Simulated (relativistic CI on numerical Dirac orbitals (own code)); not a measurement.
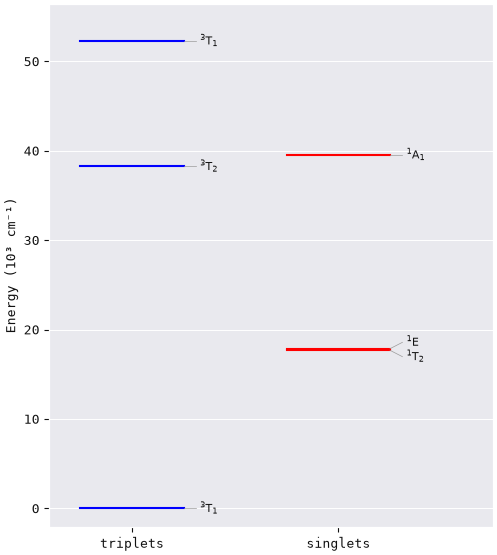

Terms of d² with B = 1,100 and C = 5,300 cm⁻¹ in a field of Oh symmetry with 10Dq = 40,700 cm⁻¹. Parametric ligand-field model of a d shell (Racah B and C, crystal field, no spin-orbit coupling), computed by exact diagonalisation.

Q: What absorption bands follow from this ladder?

A: The ground term is ³T₁, with 0.0 electrons in the e pair. Lowest spin-allowed bands: ³T₂ at 38,200 cm⁻¹ and ³T₁ at 52,300 cm⁻¹. Lowest spin-forbidden terms: ¹T₂ at 17,700 cm⁻¹ and ¹E at 17,900 cm⁻¹.
